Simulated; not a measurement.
# V_Si (0) in a 96-atom cell of SiO2 (P4_2/mnm), part 2 of 2

Wanted: the geometry of V_Si at charge 0 in SiO2 (P4_2/mnm), and the states that it brings. We take a cell of 96 host atoms with 1 Si taken out.

Plane-wave PAW DFT, r2SCAN; relaxation and single points of a defect supercell.

So far: Set-up; Relaxation, r2SCAN.

## 2. Relaxation, r2SCAN (continued)

Level of this step: plane-wave PAW DFT, r2SCAN; relaxation of all atoms of a defect supercell; PAW set soft_1.

Step by step:

| step | energy less that of the first step (eV) | largest force component (eV/Å) |
| --- | --- | --- |
| 1 | 0.0000 | 4.0080 |
| 2 | -2.6490 | 2.9930 |
| 3 | -4.7307 | 0.5744 |
| 4 | -4.7694 | 0.0559 |
| 5 | -4.7708 | 0.0451 |
| 6 | -4.7712 | 0.0176 |

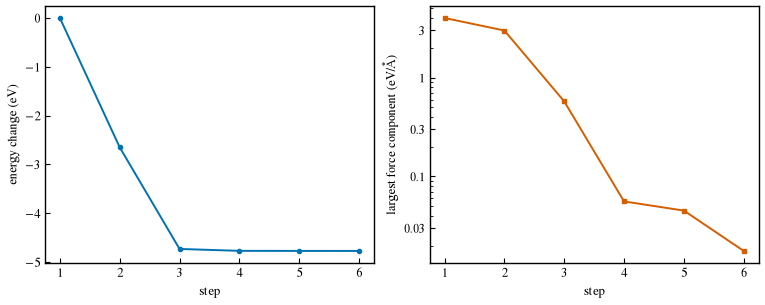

Energy and largest force along the relaxation.

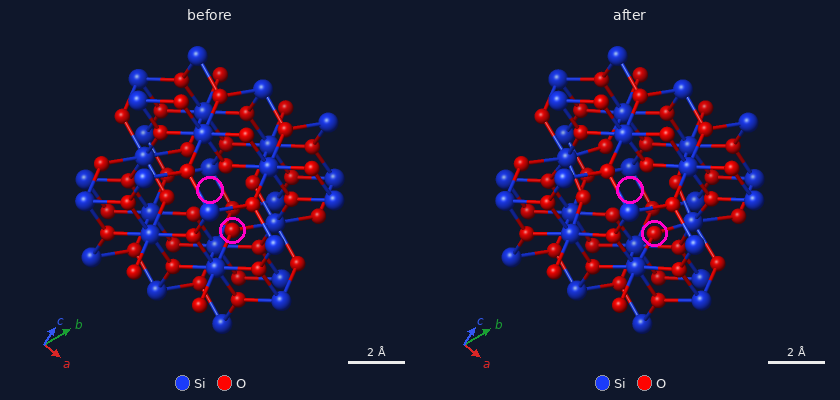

Before and after: the atoms that start within 5 Å of the centre. O83, which moves most, is ringed if it is among them. A ring with no atom in it marks the empty centre.

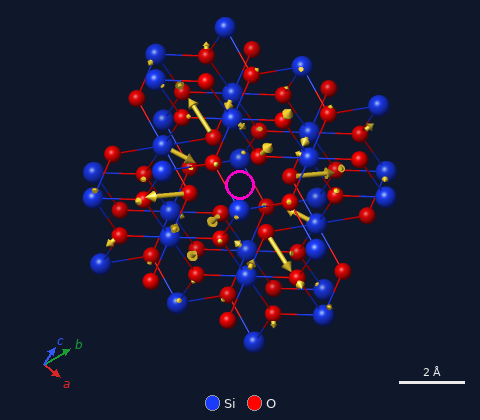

Displacements in the relaxation from the typed sites near the centre, exaggerated, the mean shift taken out; the longest in the cell stands for 0.14 Å. A ring marks the centre wherever it is empty.

The atoms that moved most (Å, from the sites as typed, ahead of the random displacement, the mean shift of all atoms taken out):

| atom | dx | dy | dz | length |
| --- | --- | --- | --- | --- |
| O83 | -0.062 | 0.060 | 0.116 | 0.144 |
| O81 | 0.061 | -0.061 | 0.116 | 0.144 |
| O24 | -0.060 | 0.062 | -0.115 | 0.144 |
| O22 | 0.060 | -0.061 | -0.115 | 0.144 |
| Si14 | -0.002 | -0.001 | 0.095 | 0.095 |
| Si74 | 0.001 | 0.001 | -0.095 | 0.095 |
| O88 | 0.056 | 0.055 | 0.010 | 0.079 |
| O79 | -0.056 | -0.055 | -0.010 | 0.079 |

The largest force component ends at 0.0176 eV/Å, within the tolerance of 0.02 eV/Å. The energy fell by 4.77 eV, counted from the randomly displaced start.

The atoms nearest to the centre after the run:

| atom | distance (Å) |
| --- | --- |
| O79 | 1.889 |
| O88 | 1.891 |
| O83 | 1.899 |
| O81 | 1.900 |
| O24 | 1.907 |
| O22 | 1.908 |
| Si74 | 2.569 |
| Si14 | 2.579 |

## 3. Levels and charges at this geometry

Defect states can disperse in a cell of this size, so the energy is taken again at a 2×2×2 shifted mesh, on the relaxed structure. This run also reports how far each state near the gap is spread.

The sampling is now a 2×2×2 shifted mesh.

The input, q0.point/input.yaml:

```yaml
crystal:
  checkpoint: "../q0.relax.run"
  host: checkpoint
basis:
  ecutwfc: 500
  xc_grid: 2
hamiltonian:
  xc: r2scan
  pseudopotentials: { kind: paw, paw: { folder: soft_1 } }
kpoints:
  mp_grid: { grid: [2, 2, 2], shift: [0.5, 0.5, 0.5] }
scf:
  occupations: { method: fermi_dirac, width: 0.01 }
  max_iter: 80
output:
  forces: true
  eigenvalues: true
  charged_corrections:
    epsilon: [3.41, 3.41, 3.58]
    static_epsilon: [11.6, 11.6, 9.01]
    defect_position: [0.5, 0.5, 0.5]
  eigenstates: { localisation: true }
  populations: true
  band_densities: [{ bands: [v1, v1] }, { bands: [c1, c1] }]
  write_density: true
  write_potential: true
  volumetric_format: npy
  elf: true
checkpoint:
  read: "../q0.relax.run"
  write: "../q0.point.run"
  compress: false
  write_wavefunctions: false
  write_every: 100000
```

Launch:

```console
dft run input.yaml --threads 4 --pin off --max-ram 15073MiB --backend cpu --events-out ev --progress --plain --runs-dir out
```

Numbers of over 12 decimals in the logs are rounded to 6 here.

Log:

```text
[...]
crystal.checkpoint: the structure is that of <dir>, a `relax` run, at its step 6: its result, under r2scan at a charge of 0 e; 95 atoms read, 0 with a starting moment; crystal.structure_sha256 for this input is
[...]
Crystal: 95 atoms, lattice volume = 747.688 Å³
Basis set: ecut = 500 eV, 18959 PW (Γ), exchange–correlation on 150×150×180 points (8 copies of the dense FFT grid, shifted against one another)
Bands: 349, of which v1, the nominal top of the filled ones, is band 254 counted from 1 (253 counted from 0)
Symmetry: 1 space group operations
[...]
k-points: 4 of 8 (time reversal used)
[...]
Stability of the state it starts from, as read at its close in the unpolarized treatment: not read negative (Ritz values of 1 − χ₀K, real part plus size of imaginary part, from 1.1 to 1.4, by its mixing steps under no symmetry)
[...]
SCF iter  17: F=-56294.600848 eV  HF=-56294.600848 eV  |F-HF|=1.15e-8  |Δ(HF+E_count)|=  8.08e-10  Δρ=1.86e-6  dr2=2.26e-8  dr2_τ=1.28e-9  ethr=1.97e-11  ⟨swp⟩=8.0  Hψ=7812  notcnv=0
SCF 1 converged in 17 iterations: F = -56294.600848 eV  dr2 = 2.26e-8
[...]
SCF converged after 17 iterations
Free energy (F): -56294.600848 eV
[...]
Internal energy: -56294.589919 eV  (E = F + TS)
E sigma→0 (E₀):  -56294.595384 eV
Entropy (-TS):   -0.010929 eV (-0.115 meV/atom)
Fermi energy:    9.303114 eV
[...]
--- Forces (eV/Å), atoms counted from 1 ---
  atom   1  Si    -0.00201844    -0.00347711    -0.00221386
  atom   2  Si     0.01053047     0.01289905     0.04239814
  [... 11 atoms left out ...]
  atom  14  Si    -0.03483959    -0.03491542    -0.16876761
  [... 7 atoms left out ...]
  atom  22  O      0.00715765    -0.06787043     0.17237914
  [... 1 atom left out ...]
  atom  24  O     -0.06745169    -0.00080028     0.17183441
  [... 29 atoms left out ...]
  atom  54  O      0.04441902     0.00923657     0.00929578
  [... 13 atoms left out ...]
  atom  68  O     -0.00694634    -0.04291555    -0.00727934
  [... 5 atoms left out ...]
  atom  74  Si     0.03530687     0.03571082     0.16978702
  [... 4 atoms left out ...]
  atom  79  O      0.00880569     0.00655786     0.17349111
  [... 1 atom left out ...]
  atom  81  O      0.06283230    -0.00247192    -0.17553795
  [... 1 atom left out ...]
  atom  83  O      0.00018163     0.06902697    -0.17862171
  [... 4 atoms left out ...]
  atom  88  O     -0.00985654    -0.00754638    -0.17160003
  [... 7 atoms left out ...]
  max |Σ_I F_I| component: 1.08e-3 eV/Å
--- Band table (eV) ---
[...]
[... further k-points left out ...]
--- Löwdin populations: 95 sites ---
  site symbol       q [e]
     0     Si      2.3486
     1     Si      2.3446
  [... 11 atoms left out ...]
    13     Si      2.3300
  [... 7 atoms left out ...]
    21      O      6.6371
  [... 1 atom left out ...]
    23      O      6.6369
  [... 29 atoms left out ...]
    53      O      6.7070
  [... 13 atoms left out ...]
    67      O      6.7070
  [... 5 atoms left out ...]
    73     Si      2.3300
  [... 4 atoms left out ...]
    78      O      6.6544
  [... 1 atom left out ...]
    80      O      6.6370
  [... 1 atom left out ...]
    82      O      6.6369
  [... 4 atoms left out ...]
    87      O      6.6546
  [... 7 atoms left out ...]
  spilling = 0.011878 (of n_electrons = 508.000000)
--- Band densities, each state counted as filled ---
  window                                       electrons  max residual (eV)  cut levels
  bands: [v1, v1]                               2.000000             1.6e-9           0
  bands: [c1, c1]                               2.000000             1.1e-5           0
```

Wall time 3 min (4 threads of Arm Neoverse V2, shared host); peak memory 6 GiB; 11 min of CPU time.

The column dr2 measures how far the density is from self-consistency, as an energy; F and HF (Harris–Foulkes) agree once it is small.

Under r2SCAN at a 2×2×2 shifted mesh the largest force component on this structure is 0.18 eV/Å, so it isn't at rest in these settings.

States next to the filling edge at the first k-point, on the run's own zero (eigenstates.tsv). The participation number counts the atoms that a state is spread over, of 95; bands count from 0.

| spin | band | energy (eV) | occupation | participation | largest share on | share |
| --- | --- | --- | --- | --- | --- | --- |
| both | 248 | 8.941 | 2.00 | 27.8 | O24 | 0.08 |
| both | 249 | 8.962 | 2.00 | 23.2 | O88 | 0.11 |
| both | 250 | 9.012 | 2.00 | 14.7 | O79 | 0.15 |
| both | 251 | 9.184 | 2.00 | 21.4 | O22 | 0.09 |
| both | 252 | 9.235 | 2.00 | 15.4 | O81 | 0.11 |
| both | 253 | 9.263 | 1.97 | 12.4 | O24 | 0.13 |
| both | 254 | 9.398 | 0.00 | 19.0 | O81 | 0.09 |
| both | 255 | 9.710 | 0.00 | 43.1 | O24 | 0.05 |
| both | 256 | 16.647 | 0.00 | 85.5 | Si27 | 0.02 |
| both | 257 | 17.863 | 0.00 | 67.5 | Si38 | 0.03 |
| both | 258 | 18.090 | 0.00 | 62.0 | Si40 | 0.04 |

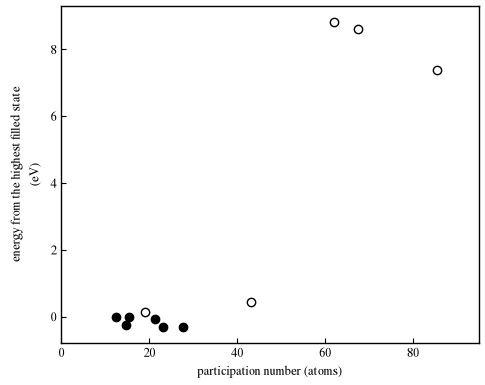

States next to the filling edge at the first k-point: energy against spread. Filled marks are occupied, open marks empty.

Löwdin populations of the atoms near the centre, and their excess over far atoms of the same element, which can also hold differences between inequivalent host sites (the log counts sites from 0):

| atom | distance from the centre (Å) | electrons | excess |
| --- | --- | --- | --- |
| O79 | 1.89 | 6.654 | -0.069 |
| O88 | 1.89 | 6.655 | -0.069 |
| O83 | 1.90 | 6.637 | -0.087 |
| O81 | 1.90 | 6.637 | -0.086 |
| O24 | 1.91 | 6.637 | -0.087 |
| O22 | 1.91 | 6.637 | -0.086 |
| Si74 | 2.57 | 2.330 | -0.011 |
| Si14 | 2.58 | 2.330 | -0.011 |

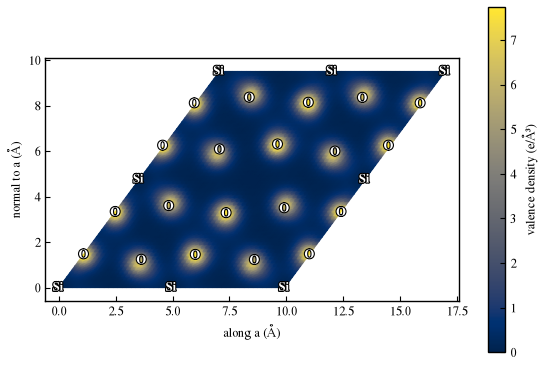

Valence density in the ac plane at fractional y = 0.500, through the centre, with atoms of O and Si within 0.45 Å of it. It is the smooth field of the valence electrons, not physical close to the nuclei.

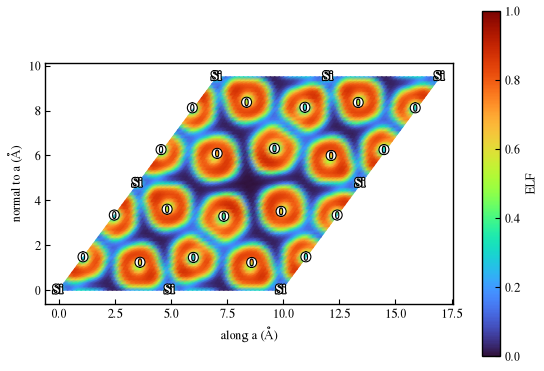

ELF in the ac plane at fractional y = 0.500, through the centre, with atoms of O and Si within 0.45 Å of it. It is the smooth field of the valence electrons, not physical close to the nuclei.

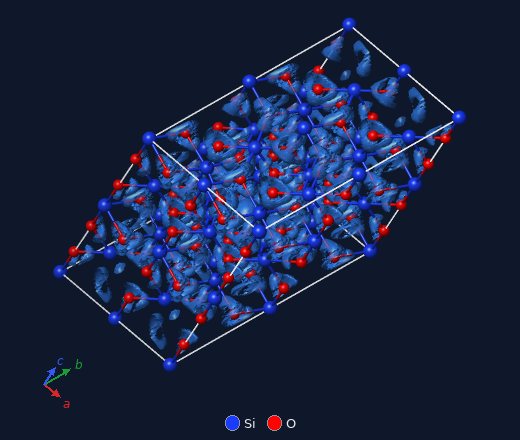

Surface of ELF = 0.81.

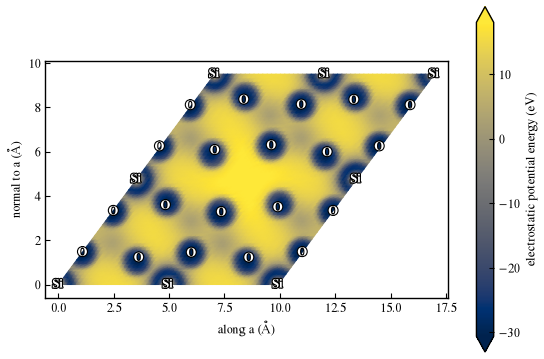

Electrostatic potential energy in the ac plane at fractional y = 0.500, through the centre, with atoms of O and Si within 0.45 Å of it. With pseudopotentials it is smooth inside the atoms' cores, unlike the true potential.

## 4. Results

| Item | Value |
| --- | --- |
| charge | 0 |
| total moment | none, the run has no spin polarisation |
| energy over the lowest state of this charge, uncorrected | 0.36 eV |
| energy gained in the first finished relaxation of this state as set up | 4.77 eV, from the randomly displaced start |
| largest displacement from the ideal sites | 0.14 Å |
| atoms nearest to the centre | O 1.89, O 1.89, O 1.90, O 1.90, O 1.91, O 1.91 Å |
| states at the filling edge | filled in part |

In words: At charge 0 the cell relaxes by 4.77 eV from its start (a figure that depends in part on that start) in its first finished relaxation; after the last one (r2SCAN) atoms stand up to 0.14 Å from the ideal sites. Another run of this charge, with another spin or start, lies 0.36 eV lower under r2SCAN at a 2×2×2 shifted mesh, so this is not the ground state. The energy fell by 4.771 eV from the randomly displaced start; against the sites as typed, O83 ends farthest off, by 0.14 Å, once the mean shift is taken out. Under r2SCAN at a 2×2×2 shifted mesh, some levels at the filling edge are filled in part, under a smearing of 0.01 eV. What this leaves open: r2SCAN makes the gap too small and tends to spread out bound carriers; force components of up to 0.18 eV/Å remain in a run at the final settings.

[Logs are printed without paths, hosts, clocks, repeated set-up lines and the standing remarks that a program may print on its own settings, such as how far it seeks lower states.]

[Hosts, paths, dates, database ids (printed as entryN), source tags and the programs' standing remarks are cut or masked in the printed files.]

[A defect's name tells the site on which it was built; relaxed atoms can leave that site.]

[For some hosts the program warned that the k-mesh of the response run may be too coarse for force constants and the static dielectric constant; such warnings are not shown here.]
